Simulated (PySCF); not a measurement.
Atomic calculation for I²⁺

- system: I²⁺, configuration 1s2 2s2 2p6 3s2 3p6 3d10 4s2 4p6 4d10 5s1 5p3 5d1, multiplicity 6.
- method: unrestricted HF, aug-cc-pVDZ-PP with ECP28, scalar-relativistic core potential (PySCF)

**Input file**
```python
from pyscf import gto, scf, dft, mp, cc
mol = gto.M(atom="I 0 0 0", charge=2, spin=5, symmetry="D2h",
            basis="aug-cc-pVDZ-PP",
            ecp="aug-cc-pVDZ-PP")
mf = scf.UHF(mol)
mf.irrep_nelec = {'Ag': (4, 3), 'B1g': (2, 1), 'B2g': (1, 1), 'B3g': (1, 1), 'B1u': (2, 1), 'B2u': (2, 1), 'B3u': (2, 1)}
mf.kernel()
```

The script is an equivalent of what the driver set up; the driver started from orbitals of its own, so the log can be shorter than this script's would be, and it computed the properties (radii, ⟨L²⟩, response) afterwards. It held the occupations shell by shell, which the script's counts by irreducible representation don't always enforce.

**Log (extracts)**
```
damping factor = 0
level_shift factor = 0
DIIS = <class 'pyscf.scf.diis.CDIIS'>
diis_start_cycle = 1
diis_space = 10
diis_damp = 0
SCF conv_tol = 1e-09
SCF conv_tol_grad = None
number electrons alpha = 14  beta = 9
cycle= 1 E= -292.908534590064  delta_E= -4.13e-05  |g|= 0.00179  |ddm|= 0.0128
cycle= 2 E= -292.908536315414  delta_E= -1.73e-06  |g|= 0.00045  |ddm|= 0.00244
cycle= 3 E= -292.90853643286  delta_E= -1.17e-07  |g|= 3.13e-05  |ddm|= 0.000821
cycle= 4 E= -292.908536433371  delta_E= -5.1e-10  |g|= 1.49e-06  |ddm|= 5.85e-05
converged SCF energy = -292.908536433371  <S^2> = 8.7518703  2S+1 = 6.0006234
```

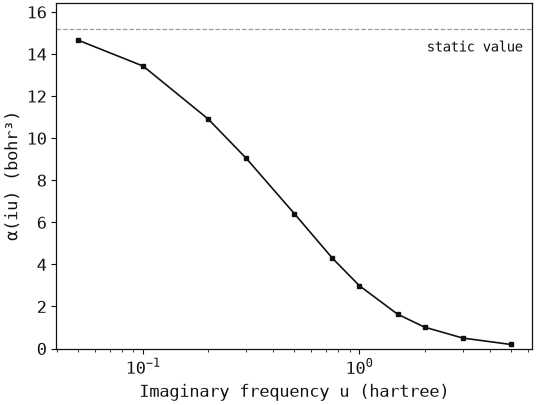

Fig. 1: Dipole polarisability at imaginary frequency of I²⁺ ([Kr] 4d¹⁰ 5s 5p³ 5d). Coupled response at the HF level; PySCF, aug-cc-pVDZ-PP with a 28-electron core potential, unrestricted single determinants, no spin-orbit coupling. The static dipole polarisability is 15.2 bohr³; α(iu) falls to half of it near u = 0.40 hartree. The Casimir–Polder integral gives C₆ = 68.8 hartree bohr⁶ for two such species.

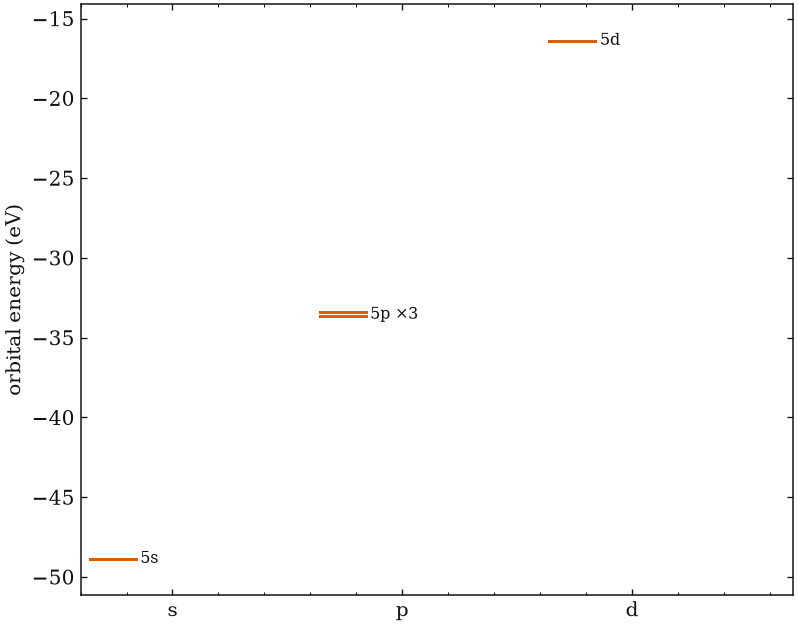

Fig. 2: Orbital energies of the mean field, from the top down to −48.9 eV, by angular momentum, α spin at the left of each column and β at the right; ×n counts the orbitals under one label. Empty levels that the record names by l alone aren't drawn. The highest filled orbital is 5d α at −16.4 eV, the lowest empty one s β at −27.0 eV.

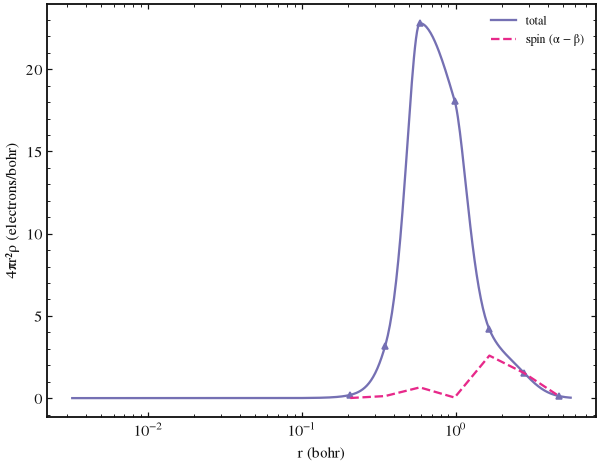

Fig. 3: Spherically averaged radial density 4πr²ρ of the mean field (valence electrons alone, under a core potential) and its spin part; markers are the stored points, which are sparse, and the line is a monotone interpolation between them. The largest stored value is 22.8 electrons/bohr at r = 0.59 bohr. Root-mean-square radii of the shells: 4s 0.796, 4p 0.852, 4d 0.991, 5s 1.99, 5p 2.29, 5d 3.18 bohr.

**Key numbers**

| quantity | value |
| --- | --- |
| outcome | converged |
| total energy (valence electrons, under a core potential) | −292.908536 hartree |
| ⟨S²⟩ | 8.752 |
| ⟨L²⟩ | 6.00 |
| static polarisability | 15.2 bohr³ |
| C₆ of the like pair | 68.8 hartree bohr⁶ |
| SCF iterations | 4 |
| hardware | 1 CPU thread, shared host |

**Remarks**

This is not the ground configuration of the species.
